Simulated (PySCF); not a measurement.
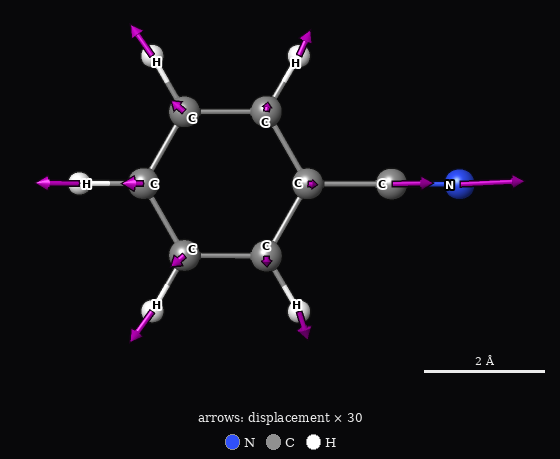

This is a relaxation of C7H5N. The starting structure is drawn; purple arrows show the displacements, magnified 30 times. The two geometries are superimposed by the best rigid fit.

The picture is a ball-and-stick view, seen face on.

The start comes from GFN2-xTB.

Theory: PBE0-D3(BJ)/def2-SVP geometry optimisation, gas phase in PySCF 2.14.0, density-fitted response routines. 

What happened in the run?

Answer. After 2 geometry steps the energy has fallen by 0.043 eV. The largest force component goes from 1.7 to 0.013 eV/Å. The largest move after the best rigid fit is that of the N atom, 0.037 Å. Largest moves by element: N 0.037 Å, H 0.026 Å, C 0.024 Å. Some distances before and after: C–C 1.414 → 1.433 Å, C–N 1.146 → 1.159 Å, C–H 1.080 → 1.091 Å, C–C 1.382 → 1.391 Å. The run took of the order of 17 core-seconds on a shared host.
